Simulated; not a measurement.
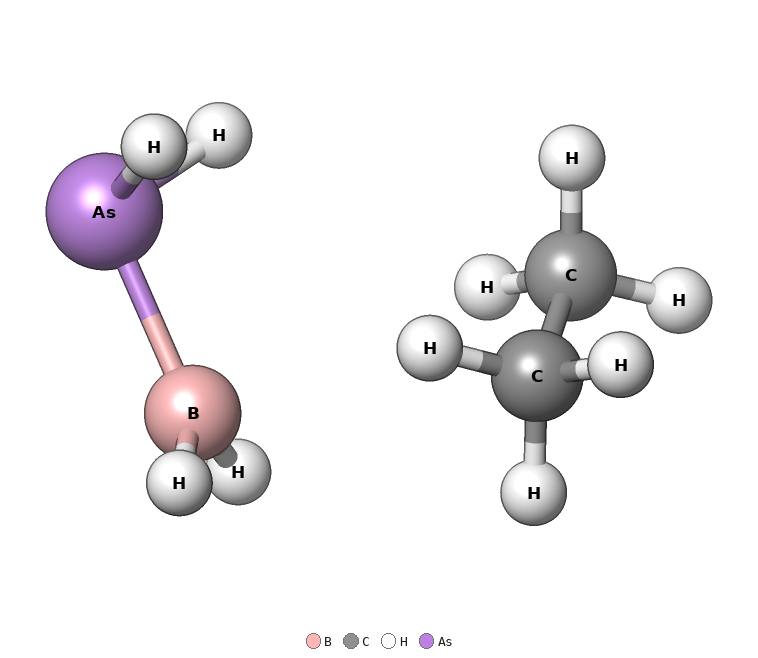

The computed structure is the end point of a PBE0-D4/def2-TZVP optimisation. Method: RKS CAM-B3LYP-D4/def2-TZVPP.

> Estimate the dispersion correction.

−20.0 kJ/mol.

Timing: a run of the CAM-B3LYP-D4/def2-TZVPP calculation behind this (14 atoms in its input) took 2.8 s on 8 threads of Intel Xeon 6975P-C. The host was shared with other jobs. The program was a development build.
